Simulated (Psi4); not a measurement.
## Property calculation of GaH3Cl (charge −1)

The run: property calculation of GaH3Cl, charge −1, SMILES [H][Ga-]([H])([H])[Cl]. Method and program: M06-HF/pcSseg-2, RKS, DKH2 (Psi4 1.11).

The geometry comes from this level: GFN2-xTB.

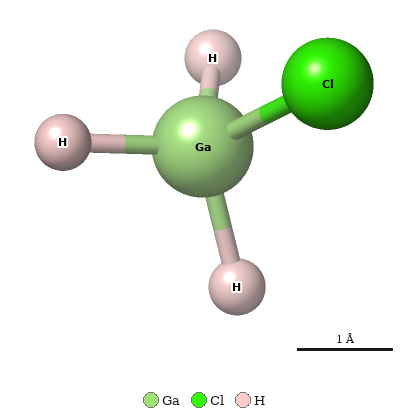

Fig. 1: The structure as given in the input (ball-and-stick view, seen at a tilt). Sticks mark near contacts.

### Summary

- outcome: converged
- total energy: −2402.891299 hartree
- basis functions: 148
- HOMO: −5.32 eV
- LUMO: 5.98 eV
- hardware: 1 thread of Intel Xeon @ 2.50GHz (Skylake/Cascade Lake), 176 GiB of memory available, shared host
- wall time: 26 s
- peak memory: 1.2 GiB

### Input (job.in)
```
memory 1.6 GB

molecule {
  -1 1
  Ga     0.002750    -0.000930    -0.104610
  Cl     0.007540    -0.017830     1.986020
  H      1.480820     0.011930    -0.640690
  H     -0.748550     1.287050    -0.607140
  H     -0.742550    -1.280220    -0.633580
  units angstrom
}

set globals {
  basis pcSseg-2
  reference rks
  scf_type df
  relativistic dkh
  dkh_order 2
}

energy_value, wavefunction = energy('m06-hf', return_wfn=True)
oeprop(wavefunction, 'LOWDIN_CHARGES', 'NO_OCCUPATIONS', 'QUADRUPOLE', 'MBIS_CHARGES', 'DIPOLE', title='M06-HF')
```

Run as:
```bash
psi4 -i job.in -o job.out -n 1
```

### What the program printed
```
Psi4 1.11 release

Relativistic analytic gradients are not implemented yet, re-routing to finite differences.

   => Loading Basis Set <=

    Name: PCSSEG-2
    Role: ORBITAL
    Keyword: BASIS

         ---------------------------------------------------------
                                   SCF
                              RKS Reference
                        1 Threads,   1525 MiB Core
         ---------------------------------------------------------

  ==> Geometry <==

    Molecular point group: c1
    Full point group: C1

    Geometry (in Angstrom), charge = -1, multiplicity = 1:

       Center              X                  Y                   Z               Mass
    ------------   -----------------  -----------------  -----------------  -----------------
         GA          -0.001391963410     0.005324225168    -0.668990742084    68.925573500000
         CL           0.003398036590    -0.011575774832     1.421639257916    34.968852682000
         H            1.476678036590     0.018184225168    -1.205070742084     1.007825032230
         H           -0.752691963410     1.293304225168    -1.171520742084     1.007825032230
         H           -0.746691963410    -1.273965774832    -1.197960742084     1.007825032230

  Running in c1 symmetry.

  Rotational constants: A =      2.53415  B =      0.15446  C =      0.15444 [cm^-1]
  Rotational constants: A =  75971.86909  B =   4630.48781  C =   4629.94002 [MHz]
  Nuclear repulsion =  174.280749122135518

  Charge       = -1
  Multiplicity = 1
  Electrons    = 52
  Nalpha       = 26
  Nbeta        = 26

  ==> Algorithm <==

  SCF Algorithm Type is DF.
  DIIS enabled.
  MOM disabled.
  Fractional occupation disabled.
  Guess Type is SAD.
  Energy threshold   = 1.00e-06
  Density threshold  = 1.00e-06
  Integral threshold = 1.00e-12

  ==> Primary Basis <==

  Basis Set: PCSSEG-2
    Blend: PCSSEG-2
    Number of shells: 54
    Number of basis functions: 148
    Number of Cartesian functions: 163
    Spherical Harmonics?: true
    Max angular momentum: 3

  ==> DFT Potential <==

   => LibXC <=

    Version 7.1.2

   => Composite Functional: M06-HF <=

    Deriv               =              1
    GGA                 =           TRUE
    Meta                =           TRUE

    Exchange Hybrid     =           TRUE
    MP2 Hybrid          =          FALSE

   => Exchange Functionals <=

    1.0000   XC_HYB_MGGA_X_M06_HF

   => Exact (HF) Exchange <=

    1.0000               HF

   => Correlation Functionals <=

    1.0000   XC_MGGA_C_M06_HF

   => LibXC Density Thresholds  <==

    XC_MGGA_C_M06_HF:  1.00E-12
    XC_HYB_MGGA_X_M06_HF:  1.00E-15

   => Molecular Quadrature <=

    Radial Scheme          =       TREUTLER
    Pruning Scheme         =           NONE
    Nuclear Scheme         =       TREUTLER

    Blocking Scheme        =         OCTREE
    BS radius alpha        =              1
    Pruning alpha          =              1
    Radial Points          =             75
    Spherical Points       =            302
    Total Points           =         109303
    Total Blocks           =            880
    Max Points             =            256
    Max Functions          =            144
    Weights Tolerance      =       1.00E-15

   => Loading Basis Set <=

    Name: (PCSSEG-2 AUX)
    Role: JKFIT
    Keyword: DF_BASIS_SCF

   => Loading Basis Set <=

    Name: (PCSSEG-2 AUX)
    Role: DECON
    Keyword: BASIS_RELATIVISTIC

  ==> Integral Setup <==

  DFHelper Memory: AOs need 0.076 GiB; user supplied 0.311 GiB.
  SCF_SUBTYPE=INCORE selected. In-core MEM_DF algorithm will be used.
  Using in-core AOs.

  ==> MemDFJK: Density-Fitted J/K Matrices <==

    J tasked:                   Yes
    K tasked:                   Yes
    wK tasked:                   No
    Memory [MiB]:               318
    Algorithm:                 Core
    Schwarz Cutoff:           1E-12
    Mask sparsity (%):       5.5972
    Fitting Condition:        1E-10

   => Auxiliary Basis Set <=

  Basis Set: (PCSSEG-2 AUX)
    Blend: DEF2-UNIVERSAL-JKFIT
    Number of shells: 116
    Number of basis functions: 448
    Number of Cartesian functions: 586
    Spherical Harmonics?: true
    Max angular momentum: 5

  Cached 100.0% of DFT collocation blocks in 0.807 [GiB].

    Computing 2-order Douglas-Kroll-Hess integrals.
    Adding Douglas-Kroll-Hess corrections to the potential integrals.
  Minimum eigenvalue in the overlap matrix is 5.5760242194E-03.
  Reciprocal condition number of the overlap matrix is 1.0648054260E-03.
    Using symmetric orthogonalization.

  ==> Pre-Iterations <==

  SCF Guess: Superposition of Atomic Densities via on-the-fly atomic UHF (no occupation information).

   -------------------------
    Irrep   Nso     Nmo
   -------------------------
     A        148     148
   -------------------------
    Total     148     148
   -------------------------

  ==> Iterations <==

                           Total Energy        Delta E     RMS |[F,P]|

   @DF-RKS iter SAD: -2398.56846411330207   -2.39857e+03   0.00000e+00
   @DF-RKS iter   1: -2400.20931119713214   -1.64085e+00   2.85213e-02 ADIIS/DIIS
   @DF-RKS iter   2: -2346.65284310597781    5.35565e+01   6.96849e-02 ADIIS/DIIS
   @DF-RKS iter   3: -2402.70930130443412   -5.60565e+01   8.52766e-03 ADIIS/DIIS
   @DF-RKS iter   4: -2402.88355887467515   -1.74258e-01   9.67153e-04 ADIIS/DIIS
   @DF-RKS iter   5: -2402.88953447840322   -5.97560e-03   5.50723e-04 ADIIS/DIIS
   @DF-RKS iter   6: -2402.89099708464528   -1.46261e-03   2.53568e-04 ADIIS/DIIS
   @DF-RKS iter   7: -2402.89128411698630   -2.87032e-04   2.54494e-05 DIIS
   @DF-RKS iter   8: -2402.89129740053886   -1.32836e-05   9.44000e-06 DIIS
   @DF-RKS iter   9: -2402.89129907179858   -1.67126e-06   3.59219e-06 DIIS
   @DF-RKS iter  10: -2402.89129922065558   -1.48857e-07   7.33422e-07 DIIS
  Energy and wave function converged.

  ==> Post-Iterations <==

   Electrons on quadrature grid:
      Ntotal   =   52.0000017868 ; deviation = 1.787e-06

    Orbital Energies [Eh]
    ---------------------

    Doubly Occupied:

       1A   -380.180769     2A   -104.035605     3A    -47.837453
       4A    -42.133774     5A    -42.133450     6A    -42.133443
       7A     -9.942907     8A     -7.661263     9A     -7.660860
      10A     -7.660860    11A     -5.840948    12A     -4.086093
      13A     -4.084036    14A     -4.084032    15A     -0.968782
      16A     -0.960075    17A     -0.960069    18A     -0.954324
      19A     -0.954306    20A     -0.806260    21A     -0.410720
      22A     -0.283243    23A     -0.283191    24A     -0.276159
      25A     -0.196223    26A     -0.195516

    Virtual:

      27A      0.219739    28A      0.225155    29A      0.225494
      30A      0.265702    31A      0.348769    32A      0.348981
      33A      0.389861    34A      0.408505    35A      0.423184
      36A      0.423966    37A      0.433516    38A      0.433635
      39A      0.494264    40A      0.558257    41A      0.559177
      42A      0.616676    43A      0.617760    44A      0.644424
      45A      0.654600    46A      0.891679    47A      0.895307
      48A      0.895583    49A      0.950519    50A      0.951590
      51A      0.974287    52A      1.039226    53A      1.039612
      54A      1.081960    55A      1.082175    56A      1.101270
      57A      1.159706    58A      1.160014    59A      1.190096
      60A      1.232118    61A      1.232373    62A      1.266269
      63A      1.347312    64A      1.393419    65A      1.394801
      66A      1.428510    67A      1.465060    68A      1.465787
      69A      1.619362    70A      1.622060    71A      1.639281
      72A      1.768703    73A      1.800062    74A      1.800713
      75A      1.875507    76A      1.908652    77A      1.909167
      78A      1.961148    79A      2.046325    80A      2.046778
      81A      2.092514    82A      2.379772    83A      2.381323
      84A      2.428353    85A      2.430151    86A      2.544149
      87A      2.592731    88A      2.592768    89A      3.258597
      90A      3.259457    91A      3.311737    92A      3.312587
      93A      3.391040    94A      3.618617    95A      3.659281
      96A      3.660699    97A      3.702943    98A      3.707518
      99A      3.741152   100A      3.762975   101A      3.766453
     102A      3.778600   103A      3.796780   104A      3.797999
     105A      3.805491   106A      3.835420   107A      3.836051
     108A      4.039739   109A      4.041477   110A      4.057679
     111A      4.195579   112A      4.196691   113A      4.214109
     114A      4.301268   115A      4.352722   116A      4.353480
     117A      4.414957   118A      4.418505   119A      4.445694
     120A      4.760905   121A      4.915574   122A      4.917894
     123A      5.548476   124A      5.706353   125A      5.706591
     126A      5.863107   127A      7.188394   128A      7.188534
     129A      7.340705   130A     18.666518   131A     18.747661
     132A     18.748611   133A     24.503769   134A     24.503906
     135A     24.607492   136A     31.863139   137A     59.236457
     138A     59.305652   139A     59.306475   140A     88.467483
     141A     88.467622   142A     88.565902   143A    177.040010
     144A    177.099421   145A    177.100104   146A    569.098967
     147A    569.152778   148A    569.153406

    Final Occupation by Irrep:
              A
    DOCC [    26 ]
    NA   [    26 ]
    NB   [    26 ]

  @DF-RKS Final Energy: -2402.89129922065558

   => Energetics <=

    Nuclear Repulsion Energy =            174.2807491221355178
    One-Electron Energy =               -3702.3407773496155642
    Two-Electron Energy =                1127.8620619047289892
    DFT Exchange-Correlation Energy =      -2.6933328979049063
    Empirical Dispersion Energy =           0.0000000000000000
    VV10 Nonlocal Energy =                  0.0000000000000000
    Total Energy =                      -2402.8912992206560375

Computation Completed

Properties will be evaluated at   0.000000,   0.000000,   0.000000 [a0]

Properties computed using the SCF density matrix

 Multipole Moments:

 ------------------------------------------------------------------------------------
     Multipole            Electronic (a.u.)      Nuclear  (a.u.)        Total (a.u.)
 ------------------------------------------------------------------------------------

 L = 1.  Multiply by 2.5417464519 to convert [e a0] to [Debye]
 Dipole X            :          0.0263646           -0.0152881            0.0110765
 Dipole Y            :         -0.0199190            0.0109330           -0.0089861
 Dipole Z            :          0.5970379           -0.2747621            0.3222758
 Magnitude           :                                                    0.3225913

 ------------------------------------------------------------------------------------

	total time  =         14 seconds =       0.23 minutes

Properties will be evaluated at   0.000000,   0.000000,   0.000000 [a0]

Properties computed using the M06-HF density matrix

 Multipole Moments:

 ------------------------------------------------------------------------------------
     Multipole            Electronic (a.u.)      Nuclear  (a.u.)        Total (a.u.)
 ------------------------------------------------------------------------------------

 L = 1.  Multiply by 2.5417464519 to convert [e a0] to [Debye]
 Dipole X            :          0.0263646           -0.0152881            0.0110765
 Dipole Y            :         -0.0199190            0.0109330           -0.0089861
 Dipole Z            :          0.5970379           -0.2747621            0.3222758
 Magnitude           :                                                    0.3225913

 L = 2.  Multiply by 1.3450342976 to convert [e a0^2] to [Debye ang]
 Quadrupole XX       :        -41.5595303           11.8021138          -29.7574165
 Quadrupole XY       :         -0.0118093            0.0134062            0.0015969
 Quadrupole XZ       :         -0.3994387            0.3849295           -0.0145092
 Quadrupole YY       :        -41.5448494           11.7813429          -29.7635065
 Quadrupole YZ       :          1.4723883           -1.4322269            0.0401614
 Quadrupole ZZ       :       -221.0599708          187.4514863          -33.6084845
 Traceless XX        :         59.8285865          -58.5428672            1.2857193
 Traceless YY        :         59.8432674          -58.5636381            1.2796294
 Traceless ZZ        :       -119.6718540          117.1065053           -2.5653487

 ------------------------------------------------------------------------------------
  Lowdin Charges: (a.u.)
   Center  Symbol    Alpha    Beta     Spin     Total
       1    GA    15.73754 15.73754  0.00000 -0.47509
       2    CL     8.46582  8.46582  0.00000  0.06835
       3     H     0.59886  0.59886  0.00000 -0.19772
       4     H     0.59887  0.59887  0.00000 -0.19774
       5     H     0.59890  0.59890  0.00000 -0.19780

  Total alpha = 26.00000, Total beta = 26.00000, Total charge = -1.00000
  ==> Computing MBIS Charges <==

  Electron Count from Grid (Expected Number): 52.00000 (52.00000)
  Difference:  0.00000

  MBIS Charges: (a.u.)
   Center  Symbol  Z      Pop.       Charge
      1      GA   31   30.057588    0.942412
      2      CL   17   17.624467   -0.624467
      3       H    1    1.438828   -0.438828
      4       H    1    1.439897   -0.439897
      5       H    1    1.439223   -0.439223

  MBIS Dipoles: [e a0]
   Center  Symbol  Z        X           Y           Z
      1      GA   31   -0.000029   -0.000420    0.091250
      2      CL   17   -0.001032   -0.001007    0.212463
      3       H    1    0.091951    0.001478   -0.028604
      4       H    1   -0.046993    0.079723   -0.024633
      5       H    1   -0.047244   -0.079126   -0.026675

  MBIS Quadrupoles: [e a0^2]
   Center  Symbol  Z      XX        XY        XZ        YY        YZ        ZZ
      1      GA   31   -9.9144    0.0012    0.0010   -9.9167   -0.0016   -9.8060
      2      CL   17   -10.8832    0.0002   -0.0010   -10.8838    0.0008   -10.9422
      3       H    1   -1.4942    0.0006   -0.0090   -1.5432   -0.0005   -1.4814
      4       H    1   -1.5332   -0.0213    0.0042   -1.5095   -0.0074   -1.4844
      5       H    1   -1.5309    0.0214    0.0046   -1.5072    0.0071   -1.4819

  MBIS Octupoles: [e a0^3]
   Center  Symbol  Z      XXX       XXY       XXZ       XYY       XYZ       XZZ       YYY       YYZ       YZZ       ZZZ
      1      GA   31   -0.1581   -0.0065    0.6700    0.1670   -0.0001   -0.0051   -0.0153    0.6740    0.0131   -0.0763
      2      CL   17   -0.0829   -0.0021    0.3060    0.0770    0.0004   -0.0005   -0.0033    0.3058   -0.0091    1.9084
      3       H    1    0.0284    0.0005    0.0066    0.0458    0.0003    0.0143    0.0026    0.0362    0.0018    0.0006
      4       H    1   -0.0542    0.0144    0.0323    0.0171    0.0135   -0.0082    0.0448    0.0168    0.0127    0.0091
      5       H    1   -0.0573   -0.0153    0.0315    0.0169   -0.0128   -0.0093   -0.0456    0.0156   -0.0119    0.0063

  MBIS Radial Moments:
   Center  Symbol  Z      [a0^2]      [a0^3]      [a0^4]
      1      GA   31   29.637106   76.105687   284.195405
      2      CL   17   32.709204   83.302161   258.799539
      3       H    1    4.518882   11.592720   35.758297
      4       H    1    4.527132   11.621712   35.873914
      5       H    1    4.519994   11.596129   35.771832

  MBIS Valence Widths: [a0]
   Center  Symbol  Z     Width
      1      GA   31    0.709891
      2      CL   17    0.549598
      3       H    1    0.511376
      4       H    1    0.511629
      5       H    1    0.511361

  MBIS Valence Charges: (a.u.)
   Center  Symbol  Z     Charge
      1      GA   31   -3.066530
      2      CL   17   -8.936576
      3       H    1   -1.438828
      4       H    1   -1.439897
      5       H    1   -1.439223
  Natural Orbital Occupations:

  Total Occupations:
  HONO-2 :   24  A    2.000
  HONO-1 :   25  A    2.000
  HONO-0 :   26  A    2.000
  LUNO+0 :   27  A    0.000
  LUNO+1 :   28  A    0.000
  LUNO+2 :   29  A    0.000
  LUNO+3 :   30  A    0.000

    Psi4 run time: 0:00:24.61
```

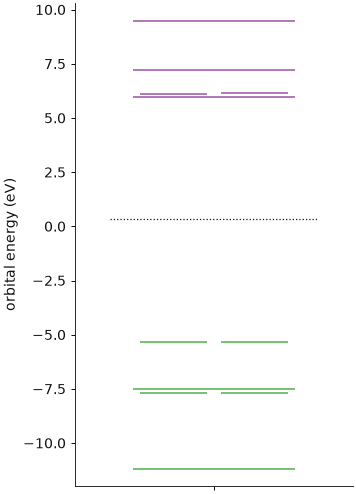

Fig. 2: Orbital energies near the frontier; the dotted line parts filled from empty levels, and levels within 0.02 eV of each other stand side by side. Highest filled −5.32 eV, lowest empty 5.98 eV, 11.30 eV apart.
